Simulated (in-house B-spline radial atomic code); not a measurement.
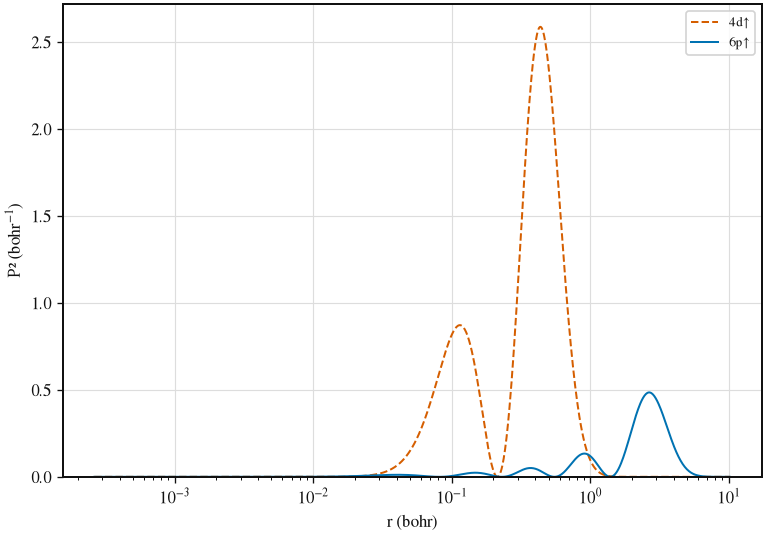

The Os³⁺ ion; electrons: [Kr] 4d9 4f14 5s2 5p6 5d5 6p1 (high spin). Level of theory: non-relativistic r2SCAN, spin-polarised, spherical fractional occupations, point nucleus, basis-set limit. Computed with an in-house B-spline radial code.

```
Z = 76
electrons = 73.0
configuration = [Kr] 4d9 4f14 5s2 5p6 5d5 6p1
hamiltonian = nr
method = r2scan
spin_polarised = True
```

The run was one of a batch (task.json lists them), launched with:
```bash
python run_scf.py task.json out
```

The plot shows the radial probability densities P² of 6p up and 4d up.

> Describe it and give its main numbers.

4d up: outer maximum at 0.436 bohr, ⟨r⟩ = 0.488 bohr, 1 node, eigenvalue −331.0 eV; 6p up: outer maximum at 2.66 bohr, ⟨r⟩ = 2.91 bohr, 4 nodes, eigenvalue −24.2 eV.

Time and hardware: the run behind this took 0.61 s (wall time) on one thread (processor not recorded).
